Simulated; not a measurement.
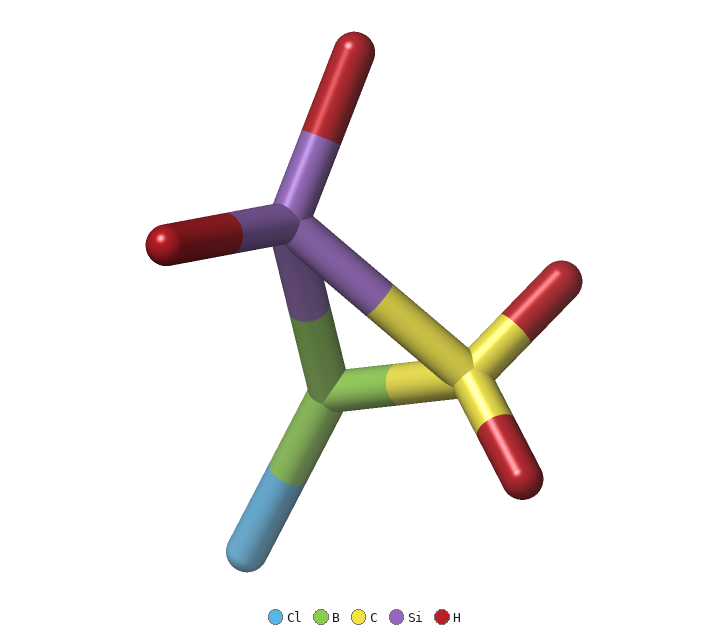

Every bond is drawn as one stick, whatever its order.

Computed geometry: PBE0-D4/def2-TZVP optimisation. No frequency run is at hand to confirm it as a minimum.

Which formula does it have?

Answer. CH₄BClSi, 8 atoms: 1 carbon, 4 hydrogen, 1 boron, 1 chlorine and 1 silicon.

Describe its rings.

Answer. Independent rings (smallest set): 1 of 3 members.

Which point group does it belong to?

Answer. C1.

The parts below concern this one geometry. Atoms keep their numbers from picture to picture.

## Charges

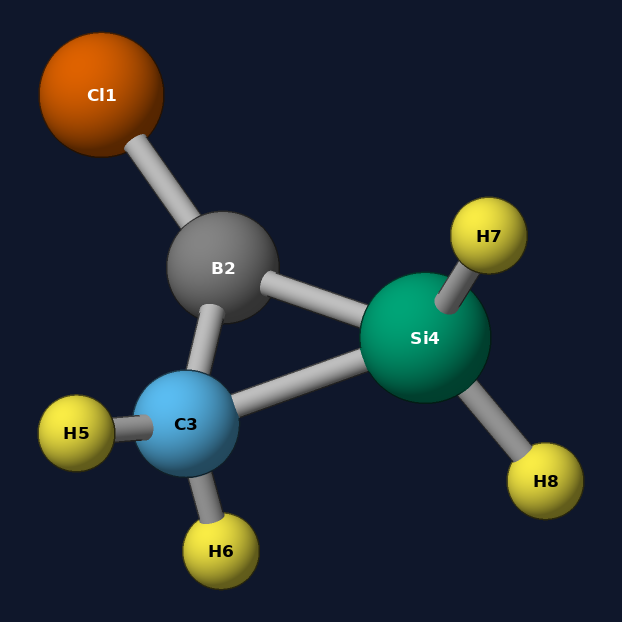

The questions are on Mulliken charges. No frequency run is at hand to confirm it as a minimum. Level of theory: RKS PBE0-D4/def2-TZVP.

Give the Mulliken charges atom by atom.

| atom | value (e) |
| --- | --- |
| Cl1 | −0.09 |
| B2 | 0.14 |
| C3 | −0.39 |
| Si4 | 0.02 |
| H5 | 0.15 |
| H6 | 0.17 |
| H7 | 0.00 |
| H8 | 0.00 |

## Dipole moment

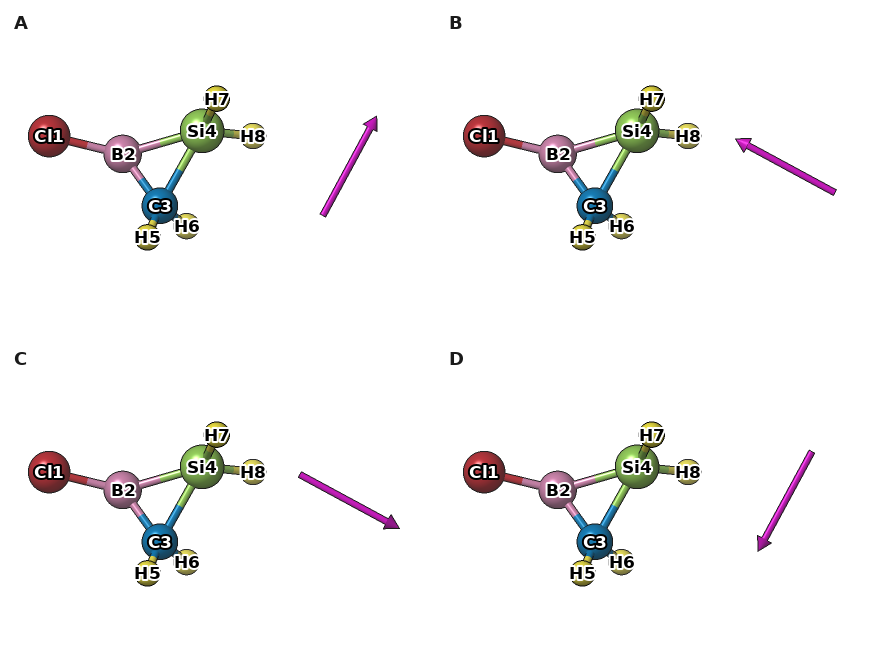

The same molecule four times, each with an arrow. No frequency run is at hand to confirm it as a minimum. Properties computed with RKS PBE0-D4/def2-TZVP.

Which arrow points along the dipole moment, from the negative to the positive end?

Answer. C. The dipole moment is 1.30 D; it points from the side of Cl1 to the side of H8 (the outermost atoms at the two ends).

## Electronic properties

No frequency run is at hand to confirm it as a minimum. Properties computed with RKS PBE0-D4/def2-TZVPP.

Estimate the dispersion correction.

Answer. −14.3 kJ/mol.

What is the LUMO energy (Kohn–Sham orbital)?

Answer. −1.78 eV.

Give the HOMO energy (Kohn–Sham orbital) at this level.

Answer. −6.85 eV.

Mulliken values depend strongly on the basis set and can even reverse the polarity of a bond.

Wall-clock times with 8 atoms in the input: PBE0-D4/def2-TZVPP, 3.8 s; PBE0-D4/def2-TZVP relaxation, 85 s. They ran on 2 threads of Arm Neoverse V1. Launch command: `dft run in.yaml --threads 2 --pin off --events-out ev --progress --plain --max-ram 4352MiB`. Each time covers all that its run computed. The hosts were shared with other jobs. The program was a development build.
